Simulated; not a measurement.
**C7H3O7W (charge −1): density, localisation and related maps**

```
atom    x (Å)    y (Å)    z (Å)
   W   0.3185   0.3106  -1.1056
   O   0.1936   0.2692   1.1014
   C  -0.6018  -0.5651   1.6943
   C  -0.5414  -0.4787   3.2266
   O  -1.3532  -1.3862   1.1441
   H  -1.3320  -1.1031   3.6823
   H  -0.6445   0.5737   3.5594
   H   0.4507  -0.8302   3.5788
   C   0.4489   0.3690  -3.0928
   O   0.5130   0.3899  -4.2705
   C   2.3659   0.4019  -1.0124
   O   3.5348   0.4678  -1.0263
   C  -1.7478   0.2064  -1.2713
   O  -2.8977   0.1638  -1.4553
   C   0.2666   2.3616  -1.0907
   O   0.2539   3.5310  -1.1477
   C   0.3639  -1.7625  -1.1890
   O   0.4087  -2.9190  -1.3255
```

Geometry: PBE-D4/def2-SVP; core potentials replace the inner electrons of W.

Level of theory: RKS PBE0-D4/def2-SVP.

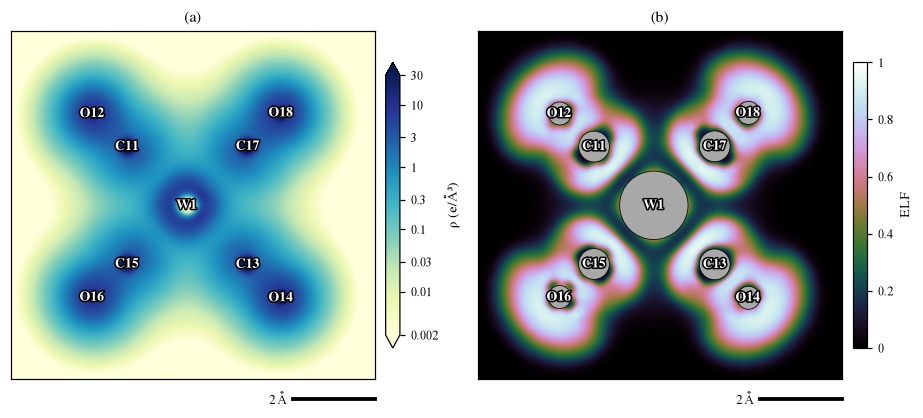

Figure 1. (a) electron density; (b) electron localisation function on the plane of atoms C13, W1 and C17. Grey discs cover the atomic cores in the ELF map.

Question: Read the bonding off the picture.

Answer:
- The plane passes through W, C and O nuclei.
- C–O (1.17 Å): ρ at the midpoint is about 3.7 e/Å³; the ELF peaks at about 0.85 between the atoms: a multiple bond.
- The ELF also peaks beside O16, O14, O12 and O18, away from the bonds: lone-pair regions.

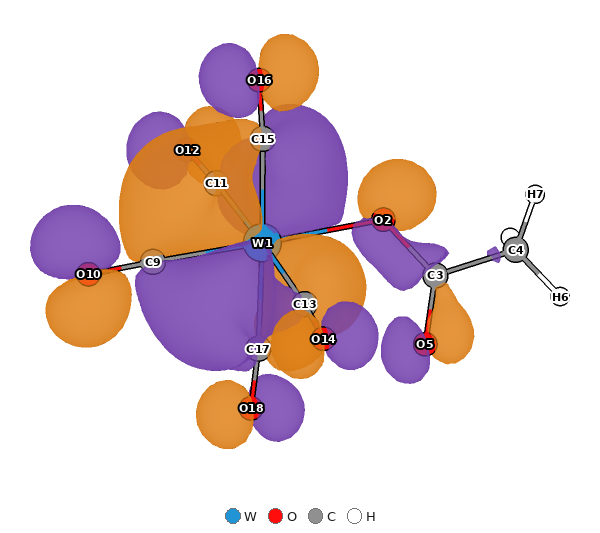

Figure 2. The HOMO−1 at ±0.06 Å⁻³ᐟ² (orange and purple are the two phases), seen at a tilt.

Question: Describe this orbital and give its energy.

Answer: It lies mainly on W1 (about 40 %), C9 (about 10 %) and O10 (about 10 %). Its energy is −2.27 eV.

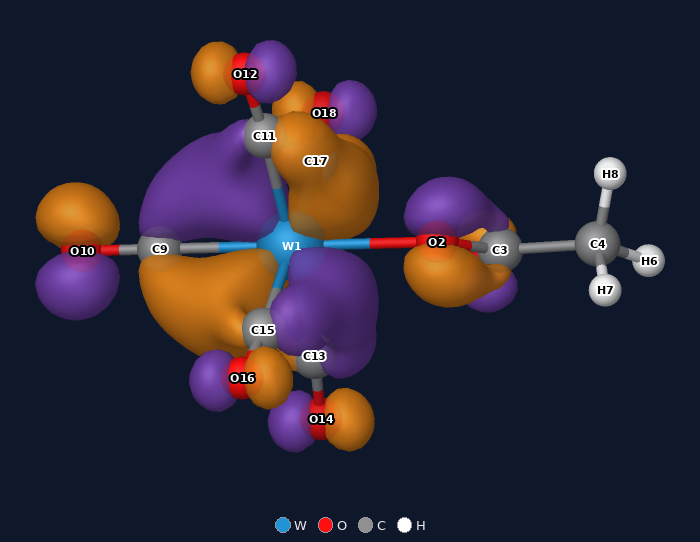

Figure 3. The HOMO at ±0.1 Å⁻³ᐟ² (orange and purple are the two phases), seen from one side.

Question: Describe this orbital and give its energy.

Answer: Its weight (Hirshfeld) is mainly on W1 (about 40 %), C9 (about 10 %), O10 (about 10 %) and O2 (about 5 %). Its energy is −2.15 eV.

The PBE0-D4/def2-SVP single point behind this (18 atoms in its input) needed 4.8 s of wall time on 4 threads of Intel Xeon 6975P-C. Command: `dft run in.yaml --threads 4 --pin off --events-out ev --progress --plain --max-ram 6963MiB`. The host was shared with other jobs. The program was a development build.
